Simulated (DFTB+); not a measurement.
## Excited-state calculation, with input and output: C₃H₄O₂

- system: C₃H₄O₂, SMILES O=C1CCO1
- method: DFTB2, R-SCC (DFTB+ 25.1)

The geometry comes from this level: GFN2-xTB.

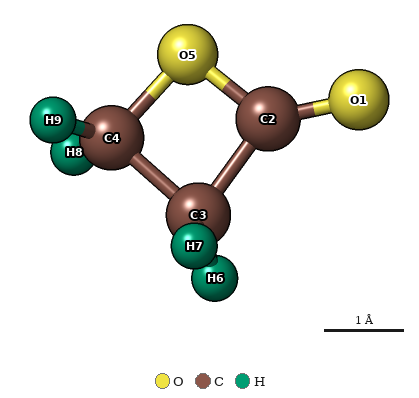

Figure 1. The input geometry (ball-and-stick view, seen at a tilt; atoms are numbered from 1 in the order of the input). Bond lengths as drawn: C–C 1.52 to 1.53 Å, C–H 1.09 Å and C–O 1.19 to 1.44 Å.

The input (dftb_in.hsd):
```
# DFTB2 excited states
Geometry = xyzFormat {
  <<< "geo.xyz"
}
Hamiltonian = DFTB {
  SCC = Yes
  SlaterKosterFiles = Type2FileNames {
    Prefix = "slakos/"
    Separator = ""
    Suffix = ".spl"
    LowerCaseTypeName = Yes
  }
  MaxAngularMomentum = {
    O = "p"
    C = "p"
    H = "s"
  }
  SCCTolerance = 1e-08
  SpinConstants = {
    ShellResolvedSpin = No
    O = -0.028
    C = -0.023
    H = -0.072
  }
}
ExcitedState = {
  Casida = {
    NrOfExcitations = 5
    Symmetry = Both
    Diagonaliser = Stratmann {}
  }
}
Options = {
  WriteResultsTag = Yes
}
InputVersion = 25.1
```

File geo.xyz:
```
9

O     -0.250690     0.464730    -2.285750
C     -0.263550     0.226200    -1.123820
C      0.772070     0.022330    -0.030660
C     -0.468910    -0.184100     0.845250
O     -1.320720     0.034820    -0.294330
H      1.413740    -0.843400    -0.168080
H      1.375490     0.898350     0.190640
H     -0.610780    -1.185950     1.251330
H     -0.646640     0.567020     1.615420
```

Run on 1 thread of Intel Xeon @ 2.50GHz (Skylake/Cascade Lake), 12 GiB of memory available, shared host.

Launch command:
```bash
dftb+ > dftb.out
```

Log:
```
|  DFTB+ development version (commit: a23bfb2)

Reading input file 'dftb_in.hsd'
Parser version: 14

--------------------------------------------------------------------------------
Reading SK-files:
./slakos/oo.spl
./slakos/oc.spl
./slakos/oh.spl
./slakos/cc.spl
./slakos/ch.spl
./slakos/hh.spl
Done.

Processed input in HSD format written to 'dftb_pin.hsd'

Starting initialization...
--------------------------------------------------------------------------------
OpenMP threads:              1
Chosen random seed:          164887890
Current stacksize:           unlimited
Mode:                        Static calculation
Self consistent charges:     Yes
SCC-tolerance:                 0.100000E-07
Max. scc iterations:                    100
Shell resolved Hubbard:      No
Spin polarisation:           No
Nr. of up electrons:            14.000000
Nr. of down electrons:          14.000000
Periodic boundaries:         No
Electronic solver:           Relatively robust
Casida solver:               Stratmann, SubSpace:   20
Mixer:                       Broyden mixer
Mixing parameter:                  0.200000
Nr. of chrg. vec. in memory:            100
Max. SCC-cycles:                        100
Electronic temperature:              0.100000E-07 H      0.272114E-06 eV
Initial charges:             Set automatically (system chrg:   0.000E+00)
Included shells:             O:  s, p
                             C:  s, p
                             H:  s
Extra options:
                             Mulliken analysis

--------------------------------------------------------------------------------

***  Geometry step: 0

 iSCC Total electronic   Diff electronic      SCC error
    1   -0.13605609E+02    0.00000000E+00    0.86364335E+00
    2   -0.13625997E+02   -0.13605609E+02    0.59117989E+00
    3   -0.13639810E+02   -0.20387452E-01    0.11192218E+00
    4   -0.13639968E+02   -0.13813539E-01    0.10059864E+00
    5   -0.13640643E+02   -0.15793334E-03    0.35610819E-01
    6   -0.13640756E+02   -0.67484873E-03    0.22975700E-02
    7   -0.13640756E+02   -0.11306379E-03    0.21551579E-02
    8   -0.13640757E+02   -0.12048278E-06    0.16959424E-03
    9   -0.13640757E+02   -0.42126081E-06    0.76610839E-04
   10   -0.13640757E+02   -0.20544384E-08    0.52561791E-05
   11   -0.13640757E+02   -0.45347548E-09    0.32254228E-05
   12   -0.13640757E+02   -0.14104273E-11    0.71624058E-08

>> Stratmann diagonalisation of response matrix
   Total dimension of A+B:    140 inital subspace:    100
   Iteration  Subspace dimension
        1             105
        2             109
>> Stratmann converged

>> Stratmann diagonalisation of response matrix
   Total dimension of A+B:    140 inital subspace:    100
   Iteration  Subspace dimension
        1             105
        2             109
        3             111
>> Stratmann converged

Total Energy:                      -13.2610432200 H         -360.8513 eV
Extrapolated to 0K:                -13.2610432200 H         -360.8513 eV
Total Mermin free energy:          -13.2610432200 H         -360.8513 eV
Force related energy:              -13.2610432200 H         -360.8513 eV

--------------------------------------------------------------------------------
--------------------------------------------------------------------------------
SCC                                    +       0.01 ( 22.3%)       0.01 ( 24.4%)
Post-SCC processing                    +       0.03 ( 74.9%)       0.03 ( 73.2%)
--------------------------------------------------------------------------------
Missing                                +       0.00 (  2.7%)       0.00 (  2.4%)
Total                                  =       0.04 (100.0%)       0.04 (100.0%)
--------------------------------------------------------------------------------
```

File detailed.out:
```
Fermi distribution function

Calculation with static geometry

********************************************************************************
 iSCC Total electronic   Diff electronic      SCC error
   12   -0.13640757E+02   -0.14104273E-11    0.71624058E-08
********************************************************************************

 Total charge:    -0.00000000

 Atomic gross charges (e)
 Atom           Charge
    1      -0.40098294
    2       0.54337329
    3      -0.25061751
    4       0.08657029
    5      -0.27935452
    6       0.09277823
    7       0.09268804
    8       0.05776147
    9       0.05778365

Nr. of electrons (up):     28.00000000
Atom populations (up)
 Atom       Population
    1       6.40098294
    2       3.45662671
    3       4.25061751
    4       3.91342971
    5       6.27935452
    6       0.90722177
    7       0.90731196
    8       0.94223853
    9       0.94221635

l-shell populations (up)
 Atom Sh.   l       Population
    1   1   0       1.73310064
    1   2   1       4.66788230
    2   1   0       1.05381929
    2   2   1       2.40280743
    3   1   0       1.25761540
    3   2   1       2.99300211
    4   1   0       1.21104668
    4   2   1       2.70238304
    5   1   0       1.73933868
    5   2   1       4.54001585
    6   1   0       0.90722177
    7   1   0       0.90731196
    8   1   0       0.94223853
    9   1   0       0.94221635

Orbital populations (up)
 Atom Sh.   l   m       Population  Label
    1   1   0   0       1.73310064  s
    1   2   1  -1       1.38817321  p_y
    1   2   1   0       1.41347063  p_z
    1   2   1   1       1.86623846  p_x
    2   1   0   0       1.05381929  s
    2   2   1  -1       0.81208305  p_y
    2   2   1   0       0.76143580  p_z
    2   2   1   1       0.82928858  p_x
    3   1   0   0       1.25761540  s
    3   2   1  -1       0.99046675  p_y
    3   2   1   0       1.05461972  p_z
    3   2   1   1       0.94791563  p_x
    4   1   0   0       1.21104668  s
    4   2   1  -1       0.96743264  p_y
    4   2   1   0       0.84218214  p_z
    4   2   1   1       0.89276825  p_x
    5   1   0   0       1.73933868  s
    5   2   1  -1       1.77366765  p_y
    5   2   1   0       1.21328685  p_z
    5   2   1   1       1.55306134  p_x
    6   1   0   0       0.90722177  s
    7   1   0   0       0.90731196  s
    8   1   0   0       0.94223853  s
    9   1   0   0       0.94221635  s

Fermi level:                        -0.1159197248 H           -3.1543 eV
Band energy:                       -13.1826944277 H         -358.7194 eV
TS:                                  0.0000000000 H            0.0000 eV
Band free energy (E-TS):           -13.1826944277 H         -358.7194 eV
Extrapolated E(0K):                -13.1826944277 H         -358.7194 eV
Input / Output electrons (q):     28.0000000000     28.0000000000

Energy H0:                         -13.6675592393 H         -371.9132 eV
Energy SCC:                          0.0268023832 H            0.7293 eV
Total Electronic energy:           -13.6407568561 H         -371.1839 eV
Repulsive energy:                    0.3797136361 H           10.3325 eV
Total energy:                      -13.2610432200 H         -360.8513 eV
Extrapolated to 0:                 -13.2610432200 H         -360.8513 eV
Total Mermin free energy:          -13.2610432200 H         -360.8513 eV
Force related energy:              -13.2610432200 H         -360.8513 eV

Non-constrained calculation

SCC converged

Dipole moment:    0.52570015   -0.23700821    1.20313613 au
Dipole moment:    1.33619661   -0.60241484    3.05806726 Debye
```

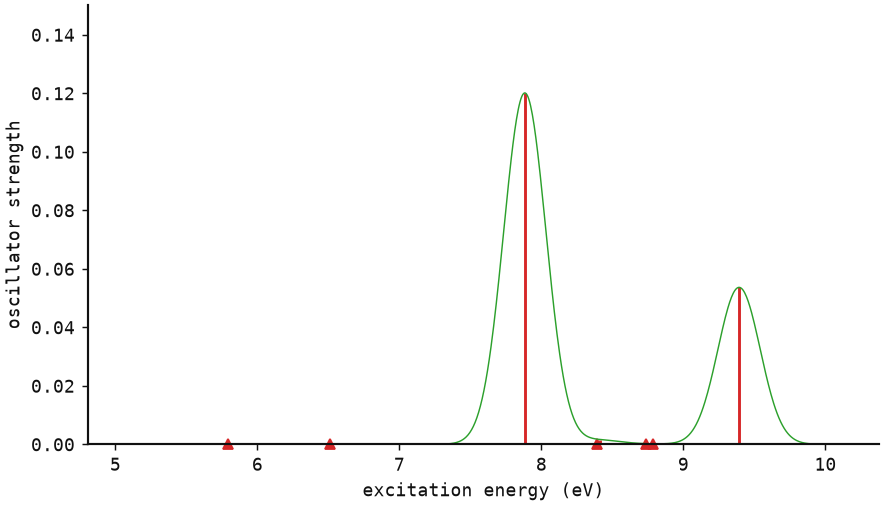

Figure 2. Computed excitations as sticks (degenerate states added up, dark ones marked on the axis), with a Gaussian envelope of 0.35 eV full width at half maximum, scaled to the tallest. Of the 10 states the lowest lies at 5.79 eV (f = 0.000); the strongest line is at 7.88 eV, or 157 nm (f = 0.120).

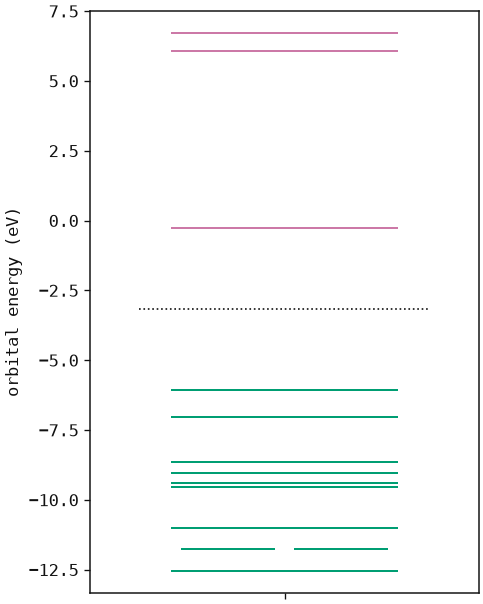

Figure 3. Orbital energies near the frontier; the dotted line parts filled from empty levels, and levels within 0.02 eV of each other stand side by side. Highest filled −6.05 eV, lowest empty −0.26 eV, 5.79 eV apart.

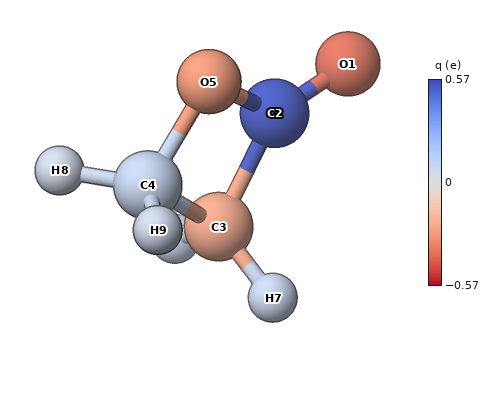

Figure 4. Mulliken charges, as the colour of each atom (ball-and-stick view, seen at a tilt; atoms are numbered from 1 in the order of the input). By element: O −0.40 to −0.28, C −0.25 to +0.54 and H +0.06 to +0.09 e.

Key numbers:

| quantity | value |
| --- | --- |
| outcome | converged |
| total energy | −13.261043 hartree |
| basis functions | 24 |
| HOMO | −6.05 eV |
| LUMO | −0.26 eV |
| dipole moment | 3.39 D |
| lowest excitation | 5.79 eV |
| peak memory | 0.071 GiB |

Timing: the DFTB+ run behind this (9 atoms in its input) needed 0.1 s of wall time on one thread of Intel Xeon Platinum 8259CL (Skylake/Cascade Lake). The machine was shared, so the time is rough.
